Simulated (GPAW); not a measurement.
# Eigenchannels: Na chain with one H atom in line

The transmission of a Na chain with one H atom in line is taken apart here into eigenchannels, independent ways through the junction (PBE in GPAW, DZP basis). They are numbered by size at each energy, so that one number can stand for different waves at different energies. The atoms stand where they were built, without relaxation. Both spins are treated alike.

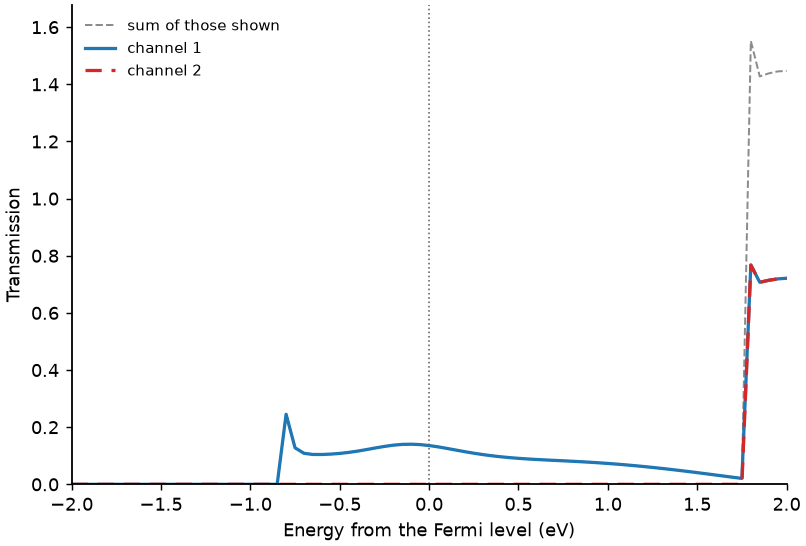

At the Fermi level channel 1, channel 2 and channel 3 pass 0.14, 0.00 and 0.00 of an electron wave for each spin; at low temperature practically all the current takes one of them. In this window channel 2 passes more than a tenth only from 1.80 eV on. The leads are straight, evenly spaced chains, which a free chain of such atoms needn't be.

Values given without a source come from calculations.

Run time: 76 s on 1 thread of Arm Neoverse V2, shared host (GPAW, transmission, PBE, LCAO, Na12H, 13 atoms, k-mesh 1×1×2, basis dzp, transverse mesh 1×1).
